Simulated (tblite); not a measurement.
C5H12S2Si: geometry relaxation (part 1 of 3)

- system: C5H12S2Si
- method: GFN2-xTB geometry optimisation, gas phase (tblite 0.8.0)

It belongs to a series of runs on one base structure; here: constitutional isomer.

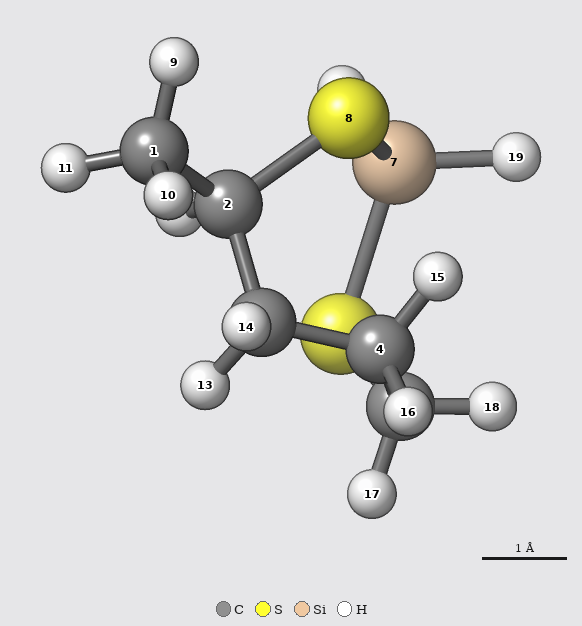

Figure 1. The starting structure (ball-and-stick view, seen at a tilt; atoms are numbered from 1 in the order of the input).

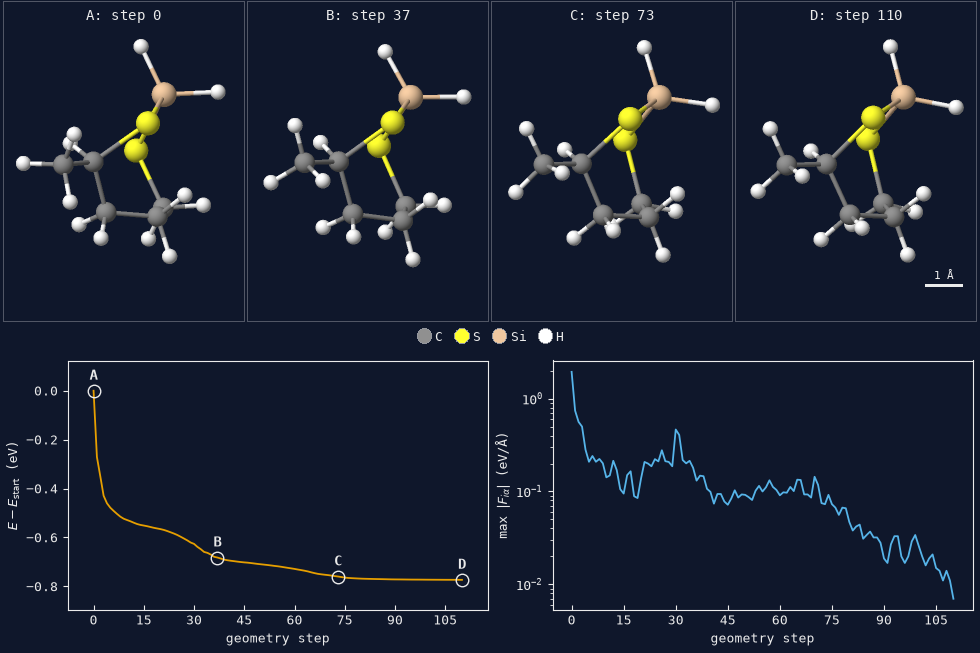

Figure 2. Frames of the relaxation (ball-and-stick view, seen at a tilt) above the curves, on which the letters mark them (steps are counted from 0).

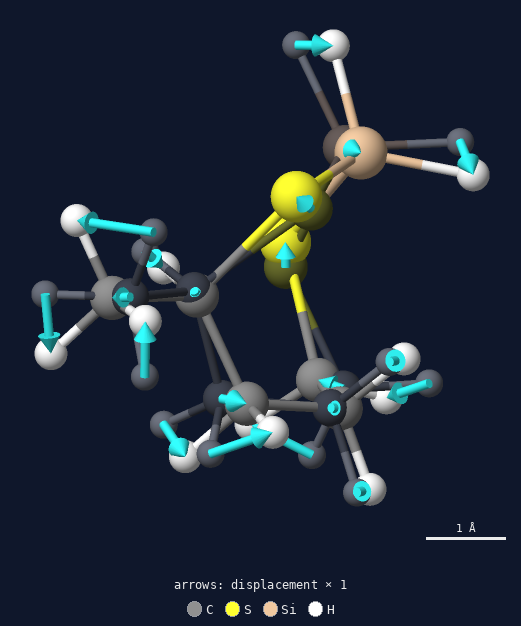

Figure 3. Start (faint) and end (solid) with the displacements as teal arrows, at true length (ball-and-stick view, seen at a tilt). The two geometries are laid on each other by the best rigid fit. Over 110 geometry steps the energy falls by 0.773 eV. The largest force component goes from 1.9 to 0.007 eV/Å. H9 moves most after the best rigid fit: 1.27 Å. By element the largest moves are H 1.27 Å, C 0.45 Å, Si 0.36 Å, S 0.33 Å. Among the contacts that change: C3–C4 1.483 → 1.528 Å, C4–H16 1.136 → 1.094 Å, C1–H10 1.125 → 1.088 Å, C1–C2 1.482 → 1.519 Å. Among the angles that change: S6–Si7–H20 112.2° → 102.6°, S6–Si7–S8 104.1° → 109.4°, S6–C5–H17 109.5° → 104.4°. (Atoms are counted from 1 in the order of the input.)

The input and output of the run follow.

**The input**
```
{"job": {"kind": "relax", "xc": "GFN2-xTB", "basis": "xTB"}, "charge": 0, "multiplicity": 1}
C     -2.060600     1.676300    -0.291200
C     -0.806200     0.894300    -0.391300
C     -1.028300    -0.609400    -0.241400
C     -0.004000    -1.297600     0.581000
C      1.114900    -1.923700    -0.207900
S      1.911600    -0.780900    -1.361000
Si     2.368400     0.992900    -0.200900
S      0.491800     1.504000     0.738200
H     -1.840800     2.632700     0.212000
H     -2.797900     1.048100     0.281600
H     -2.479900     1.808500    -1.320800
H     -0.409700     1.036500    -1.421200
H     -1.167700    -1.106400    -1.221100
H     -2.023500    -0.690000     0.267400
H      0.371100    -0.671600     1.440700
H     -0.512800    -2.169300     1.101400
H      0.794000    -2.835600    -0.753500
H      1.894500    -2.225300     0.527400
H      3.298500     0.647500     0.880800
H      2.881400     2.079800    -1.032700
```

The first line tells a small driver script what to run in tblite; the rest is the geometry in Å.

Run as:
```bash
OMP_NUM_THREADS=1 python <driver script> task.json out
```

**The program's output**
```
step      E/eV     max force
  0    -682.38520    2.745
  1    -682.65619    0.756
  2    -682.73418    0.707
  3    -682.81444    0.600
  4    -682.84527    0.318
  5    -682.86340    0.261
  6    -682.87653    0.315
  7    -682.88879    0.311
  8    -682.90004    0.260
  9    -682.90849    0.202
 10    -682.91383    0.150
 11    -682.91887    0.210
 12    -682.92472    0.248
 13    -682.93011    0.200
 14    -682.93380    0.128
 15    -682.93637    0.110
 16    -682.93907    0.170
 17    -682.94236    0.192
 18    -682.94561    0.120
 19    -682.94832    0.100
 20    -682.95095    0.158
 21    -682.95434    0.240
 22    -682.95883    0.237
 23    -682.96389    0.200
 24    -682.96908    0.237
 25    -682.97502    0.244
 26    -682.98208    0.334
 27    -682.98955    0.274
 28    -682.99716    0.251
 29    -683.00581    0.259
 30    -683.01134    0.478
 31    -683.02342    0.476
 32    -683.03289    0.263
 33    -683.04430    0.211
 34    -683.04805    0.252
 35    -683.05502    0.221
 36    -683.06419    0.160
 37    -683.06720    0.167
 38    -683.07134    0.161
 39    -683.07579    0.136
 40    -683.07830    0.133
 41    -683.08040    0.096
 42    -683.08208    0.097
 43    -683.08397    0.097
 44    -683.08564    0.082
 45    -683.08705    0.076
 46    -683.08812    0.090
 47    -683.08975    0.108
 48    -683.09150    0.097
 49    -683.09329    0.098
 50    -683.09480    0.095
 51    -683.09629    0.097
 52    -683.09780    0.090
 53    -683.09953    0.104
 54    -683.10135    0.116
 55    -683.10294    0.109
 56    -683.10492    0.116
 57    -683.10714    0.138
 58    -683.10935    0.129
 59    -683.11145    0.132
 60    -683.11371    0.108
 61    -683.11619    0.103
 62    -683.11856    0.133
 63    -683.12109    0.160
 64    -683.12398    0.163
 65    -683.12768    0.138
 66    -683.13098    0.139
 67    -683.13389    0.132
 68    -683.13580    0.132
 69    -683.13745    0.124
 70    -683.13900    0.155
 71    -683.14083    0.127
 72    -683.14303    0.094
 73    -683.14476    0.098
 74    -683.14697    0.105
 75    -683.14908    0.087
 76    -683.15053    0.076
 77    -683.15143    0.070
 78    -683.15219    0.068
 79    -683.15292    0.068
 80    -683.15355    0.051
 81    -683.15400    0.050
 82    -683.15434    0.043
 83    -683.15467    0.046
 84    -683.15499    0.034
 85    -683.15525    0.041
 86    -683.15549    0.042
 87    -683.15579    0.037
 88    -683.15614    0.036
 89    -683.15644    0.031
 90    -683.15661    0.029
 91    -683.15672    0.027
 92    -683.15683    0.029
 93    -683.15700    0.035
 94    -683.15718    0.036
 95    -683.15732    0.023
 96    -683.15739    0.017
 97    -683.15745    0.021
 98    -683.15754    0.030
 99    -683.15766    0.037
100    -683.15778    0.028
101    -683.15786    0.023
102    -683.15792    0.021
103    -683.15800    0.025
104    -683.15808    0.025
105    -683.15816    0.020
106    -683.15820    0.019
107    -683.15824    0.015
108    -683.15827    0.017
109    -683.15830    0.015
110    -683.15833    0.009
```

**Trajectory as extended XYZ (Å, eV, eV/Å), 24 of the 111 frames kept, from step=0 to step=110**
```
20
Properties=species:S:1:pos:R:3:forces:R:3 step=0 energy=-682.38520
C    -2.0606    1.6763   -0.2912   -1.4350   0.1090   0.0860
C    -0.8062    0.8943   -0.3913    1.4190  -0.7570  -1.8820
C    -1.0283   -0.6094   -0.2414   -1.8510   0.2110   0.0790
C    -0.0040   -1.2976    0.5810   -0.3380  -1.9100   1.9430
C     1.1149   -1.9237   -0.2079    0.8170  -0.5010   0.9890
S     1.9116   -0.7809   -1.3610    0.3840   0.3540  -0.7160
Si    2.3684    0.9929   -0.2009   -0.1470  -0.2740   0.1970
S     0.4918    1.5040    0.7382    0.2880   1.0470   0.3430
H    -1.8408    2.6327    0.2120   -0.5690  -0.3820  -0.3800
H    -2.7979    1.0481    0.2816    0.4330   1.1330  -0.2630
H    -2.4799    1.8085   -1.3208    0.2110   0.2340   0.9970
H    -0.4097    1.0365   -1.4212    0.2090   0.1650   0.5100
H    -1.1677   -1.1064   -1.2211    0.3050   0.3210   0.3560
H    -2.0235   -0.6900    0.2674    0.6490  -0.2800  -0.1840
H     0.3711   -0.6716    1.4407   -0.3130  -0.5320  -1.0290
H    -0.5128   -2.1693    1.1014    0.4200   0.6410  -0.3900
H     0.7940   -2.8356   -0.7535    0.1920   0.7820   0.0310
H     1.8945   -2.2253    0.5274   -0.2540  -0.0730  -0.5120
H     3.2985    0.6475    0.8808   -0.2220   0.0450  -0.1450
H     2.8814    2.0798   -1.0327   -0.1980  -0.3350  -0.0320
20
Properties=species:S:1:pos:R:3:forces:R:3 step=5 energy=-682.86340
C    -2.0611    1.6660   -0.2993   -0.1840   0.1840  -0.0230
C    -0.7720    0.8716   -0.4408    0.0490   0.0860   0.0850
C    -1.0554   -0.6241   -0.2199   -0.0020   0.0410  -0.0560
C    -0.0293   -1.3717    0.6160    0.1030  -0.0170   0.1050
C     1.1465   -1.9199   -0.1678    0.1120  -0.0470  -0.0820
S     1.9268   -0.7661   -1.3864   -0.0890  -0.0220   0.2000
Si    2.3419    0.9723   -0.1862   -0.0790   0.0020   0.0700
S     0.4981    1.5944    0.7323   -0.1360   0.0340  -0.1620
H    -1.8945    2.6211    0.1825    0.1150   0.1750  -0.0190
H    -2.7971    1.1319    0.2952    0.0220   0.0150   0.0900
H    -2.4939    1.8469   -1.2761   -0.0870   0.0340  -0.1350
H    -0.3529    1.0540   -1.4360    0.0380  -0.1210   0.1820
H    -1.1441   -1.0927   -1.2000   -0.0030  -0.0800  -0.0580
H    -2.0229   -0.7195    0.2802    0.0940  -0.0070  -0.0200
H     0.3466   -0.7036    1.3867   -0.0470   0.0240   0.2090
H    -0.5221   -2.2062    1.1216    0.0890  -0.0700  -0.0640
H     0.8196   -2.7668   -0.7657    0.0990  -0.0260  -0.1950
H     1.9284   -2.2534    0.5150    0.0540   0.0060  -0.0680
H     3.2784    0.6453    0.8753   -0.0650  -0.0610   0.0590
H     2.8536    2.0311   -1.0392   -0.0830  -0.1520  -0.1180
20
Properties=species:S:1:pos:R:3:forces:R:3 step=10 energy=-682.91383
C    -2.0767    1.6969   -0.3088    0.1280  -0.0680  -0.0100
C    -0.7860    0.8807   -0.4348    0.0280  -0.0140   0.0270
C    -1.0436   -0.6266   -0.2166    0.0120   0.0260   0.0520
C    -0.0144   -1.3840    0.6281    0.0110   0.0590  -0.1040
C     1.1632   -1.9294   -0.1664    0.0220   0.0860  -0.0780
S     1.9164   -0.7569   -1.3616    0.0220   0.0430  -0.0650
Si    2.3158    0.9705   -0.1611   -0.0300   0.0550   0.0230
S     0.4702    1.6373    0.7120   -0.0170  -0.0280   0.1420
H    -1.8831    2.6601    0.1587    0.0410   0.0020  -0.1240
H    -2.7918    1.1690    0.3177   -0.0340   0.0790   0.0000
H    -2.5201    1.8644   -1.2878   -0.0190  -0.0350   0.0340
H    -0.3301    1.0323   -1.4121   -0.1050   0.0200  -0.1050
H    -1.1338   -1.1016   -1.1984    0.0490   0.0370   0.0640
H    -2.0061   -0.7303    0.2824   -0.0630  -0.0200   0.0530
H     0.3302   -0.7182    1.4223    0.0650  -0.0880   0.0140
H    -0.5008   -2.2358    1.1097   -0.0030  -0.0150  -0.0380
H     0.8538   -2.7527   -0.8111   -0.0190  -0.0280   0.0870
H     1.9580   -2.2675    0.4973   -0.0040  -0.0470   0.0020
H     3.2509    0.6286    0.8942   -0.0650  -0.0120   0.0940
H     2.8228    1.9739   -1.0765   -0.0200  -0.0490  -0.0680
20
Properties=species:S:1:pos:R:3:forces:R:3 step=14 energy=-682.93380
C    -2.0692    1.7035   -0.3148   -0.0760   0.0350  -0.0030
C    -0.7874    0.8820   -0.4300    0.0460   0.0360   0.0190
C    -1.0402   -0.6214   -0.2026   -0.0020  -0.0040   0.0040
C    -0.0014   -1.3822    0.6223    0.0090  -0.0810   0.0610
C     1.1755   -1.9218   -0.1796    0.0140  -0.0040  -0.0080
S     1.9184   -0.7382   -1.3662    0.0040  -0.0050   0.0390
Si    2.2983    0.9815   -0.1414    0.0010  -0.0400  -0.0290
S     0.4534    1.6446    0.7379    0.0070  -0.1060  -0.0720
H    -1.8613    2.6803    0.1139    0.0310   0.0290  -0.0450
H    -2.7914    1.2067    0.3274    0.0080   0.0350   0.0830
H    -2.5330    1.8570   -1.2854    0.0250  -0.0840  -0.0740
H    -0.3485    1.0256   -1.4189    0.0290   0.0440   0.0470
H    -1.1187   -1.0964   -1.1829   -0.0300   0.0020  -0.0190
H    -2.0057   -0.7371    0.2941    0.0360   0.0260   0.0380
H     0.3409   -0.7485    1.4428    0.0840   0.0090  -0.0520
H    -0.4848   -2.2456    1.0845   -0.0440  -0.0650  -0.0170
H     0.8648   -2.7540   -0.8124   -0.0470   0.0360  -0.0060
H     1.9654   -2.2795    0.4838   -0.0010   0.0800  -0.0260
H     3.2164    0.6190    0.9269   -0.0810   0.0470   0.0110
H     2.8031    1.9354   -1.1121   -0.0130   0.0120   0.0520
20
Properties=species:S:1:pos:R:3:forces:R:3 step=19 energy=-682.94832
C    -2.0721    1.7125   -0.3214    0.0730  -0.0340  -0.0070
C    -0.7900    0.8841   -0.4231    0.0310  -0.0130   0.0320
C    -1.0347   -0.6204   -0.1908   -0.0240   0.0070  -0.0170
C     0.0055   -1.3963    0.6250   -0.0060   0.0510  -0.0680
C     1.1789   -1.9197   -0.1886    0.0040  -0.0220  -0.0400
S     1.9208   -0.7317   -1.3680   -0.0390  -0.0730  -0.0510
Si    2.2863    0.9771   -0.1384   -0.0090  -0.0010  -0.0080
S     0.4461    1.6235    0.7472   -0.0140   0.0760   0.0640
H    -1.8399    2.7050    0.0590   -0.0380   0.0070  -0.0850
H    -2.7848    1.2518    0.3598    0.0400   0.0470   0.0000
H    -2.5344    1.8170   -1.3011   -0.0360  -0.0640   0.0520
H    -0.3501    1.0372   -1.4099    0.0430  -0.0150   0.0210
H    -1.1207   -1.0903   -1.1730   -0.0580  -0.0320  -0.0010
H    -1.9932   -0.7315    0.3172   -0.0250   0.0080   0.0300
H     0.3742   -0.7732    1.4414   -0.0730  -0.0220   0.0350
H    -0.4850   -2.2710    1.0627    0.0310   0.0620   0.0350
H     0.8580   -2.7463   -0.8196    0.0270  -0.0470  -0.0600
H     1.9771   -2.2645    0.4679    0.0170  -0.0330   0.0000
H     3.1661    0.6295    0.9600    0.0330   0.0170   0.0330
H     2.7867    1.9179   -1.1191    0.0260   0.0800   0.0380
20
Properties=species:S:1:pos:R:3:forces:R:3 step=24 energy=-682.96908
C    -2.0553    1.7164   -0.3353   -0.0770   0.0410  -0.0150
C    -0.7772    0.8850   -0.4016   -0.0640   0.0190  -0.0460
C    -1.0395   -0.6182   -0.1776    0.0240   0.0070   0.0520
C     0.0151   -1.4076    0.6068   -0.0130  -0.0580   0.0560
C     1.1833   -1.9326   -0.2180   -0.0280   0.0340   0.0050
S     1.9104   -0.7396   -1.3940    0.0500   0.2230   0.0640
Si    2.2657    0.9669   -0.1356    0.0130   0.0540   0.0730
S     0.4368    1.6234    0.7852    0.0500  -0.0580  -0.0420
H    -1.8242    2.7476   -0.0758    0.0420  -0.0090  -0.0910
H    -2.7470    1.3425    0.4165    0.0770  -0.0450   0.0290
H    -2.5560    1.7125   -1.3014   -0.0410  -0.0690   0.0190
H    -0.3209    1.0455   -1.3797    0.0390  -0.0650  -0.0070
H    -1.1626   -1.0933   -1.1564   -0.0490   0.0800   0.0610
H    -1.9823   -0.7158    0.3664    0.0270   0.0160  -0.0280
H     0.3857   -0.8149    1.4456   -0.0100   0.0920  -0.0740
H    -0.4726   -2.2806    1.0463   -0.0320  -0.0700  -0.0170
H     0.8637   -2.7569   -0.8572    0.0450  -0.0150   0.0690
H     1.9942   -2.2600    0.4360   -0.0870  -0.1010  -0.0600
H     3.1041    0.6570    1.0133    0.0540  -0.0450  -0.1360
H     2.7733    1.9333   -1.0961   -0.0210  -0.0320   0.0900
20
Properties=species:S:1:pos:R:3:forces:R:3 step=29 energy=-683.00581
C    -2.0441    1.7173   -0.3592    0.0380  -0.0790  -0.0320
C    -0.7694    0.8851   -0.3916    0.1560   0.0030   0.0490
C    -1.0492   -0.6102   -0.1516   -0.0850  -0.0050  -0.0400
C     0.0119   -1.4266    0.5918    0.0180   0.0230  -0.0110
C     1.1760   -1.9326   -0.2527    0.0510  -0.0040   0.0100
S     1.9060   -0.6905   -1.3977   -0.0650  -0.1790   0.1190
Si    2.2514    0.9819   -0.1064    0.0190   0.0350   0.0740
S     0.4324    1.6141    0.8224   -0.1870   0.0170  -0.0030
H    -1.8063    2.7764   -0.2697   -0.0150  -0.0840  -0.0420
H    -2.6656    1.4271    0.4858    0.0360   0.0900   0.0080
H    -2.6041    1.5605   -1.2788   -0.0540  -0.0160   0.0190
H    -0.2708    1.0252   -1.3523   -0.0890  -0.0340  -0.0440
H    -1.2390   -1.0686   -1.1217    0.0160  -0.0410  -0.1200
H    -1.9728   -0.6882    0.4208   -0.0580   0.0290   0.1160
H     0.3848   -0.8208    1.4191    0.0730  -0.0390   0.0370
H    -0.4706   -2.3056    1.0313    0.0210   0.0290  -0.0550
H     0.8827   -2.7715   -0.8850   -0.1280   0.1760  -0.1410
H     1.9814   -2.2979    0.3854    0.0400   0.1110   0.0660
H     3.0948    0.6635    1.0212    0.1830  -0.1160   0.0650
H     2.7652    1.9722   -1.0240    0.0310   0.0860  -0.0760
20
Properties=species:S:1:pos:R:3:forces:R:3 step=33 energy=-683.04430
C    -2.0286    1.7060   -0.3908   -0.0680   0.0460   0.0260
C    -0.7527    0.8772   -0.3836   -0.1470  -0.0410  -0.0660
C    -1.0704   -0.6082   -0.1302    0.0770  -0.0180   0.0020
C     0.0090   -1.4401    0.5765    0.0110   0.0310  -0.0070
C     1.1731   -1.9312   -0.2751   -0.0440   0.0230  -0.0200
S     1.8968   -0.6638   -1.3733    0.1270   0.1690  -0.0040
Si    2.2434    1.0075   -0.0544    0.0520  -0.0340   0.0060
S     0.3932    1.6153    0.8603    0.1600  -0.0130  -0.0530
H    -1.7953    2.7708   -0.4721   -0.0440  -0.2010  -0.0190
H    -2.5721    1.5417    0.5432    0.0210   0.1020  -0.1710
H    -2.6590    1.4161   -1.2360    0.0690   0.0310   0.1730
H    -0.2438    0.9951   -1.3417   -0.0280  -0.0250  -0.0110
H    -1.3035   -1.0476   -1.1042   -0.0230  -0.0710   0.0840
H    -1.9685   -0.6564    0.4951    0.0880  -0.0070  -0.0760
H     0.4032   -0.8418    1.4006   -0.0250  -0.0810   0.0850
H    -0.4631   -2.3304    1.0003   -0.0130   0.0390   0.0360
H     0.8716   -2.7357   -0.9454   -0.0920   0.0730  -0.0770
H     1.9809   -2.3127    0.3525   -0.0540   0.0530   0.0500
H     3.1250    0.6368    1.0401   -0.0130  -0.0130  -0.0390
H     2.7558    2.0121   -0.9746   -0.0560  -0.0630   0.0810
20
Properties=species:S:1:pos:R:3:forces:R:3 step=38 energy=-683.07134
C    -2.0220    1.6943   -0.4091   -0.0350   0.0370  -0.0050
C    -0.7525    0.8626   -0.3894    0.0700   0.0740   0.0290
C    -1.0736   -0.6107   -0.1150   -0.0410   0.0260   0.0380
C     0.0096   -1.4430    0.5690    0.0100  -0.0160   0.0850
C     1.1650   -1.9116   -0.3009    0.0040   0.0680  -0.0140
S     1.9240   -0.6165   -1.3585    0.0060  -0.1200  -0.0300
Si    2.2555    1.0170   -0.0103    0.0270  -0.0280  -0.0450
S     0.3961    1.6133    0.8666   -0.0960  -0.0410  -0.0760
H    -1.7933    2.7358   -0.6242   -0.0040  -0.0250  -0.0120
H    -2.5151    1.6461    0.5607   -0.0060   0.0120  -0.0490
H    -2.6979    1.3160   -1.1753    0.0020   0.0200   0.0430
H    -0.2371    0.9657   -1.3454   -0.0090  -0.0050  -0.0010
H    -1.3519   -1.0607   -1.0711    0.0440  -0.0690   0.0240
H    -1.9509   -0.6388    0.5331   -0.0480  -0.0130   0.0450
H     0.4075   -0.8774    1.4132   -0.0130   0.0580   0.0390
H    -0.4623   -2.3358    0.9882    0.0130  -0.0520  -0.0460
H     0.8388   -2.6763   -1.0078    0.0600   0.0540   0.0280
H     1.9579   -2.3116    0.3366   -0.0480  -0.0470  -0.1460
H     3.1570    0.6082    1.0464    0.0070   0.0050   0.0910
H     2.7401    2.0338   -0.9193    0.0580   0.0650   0.0010
```

Run time: the GFN2-xTB geometry optimisation behind this (20 atoms in its input) took 2 s of wall time on one thread of Arm Neoverse N1, with a peak memory of 0.18 GiB. The host was shared, so the time is rough.
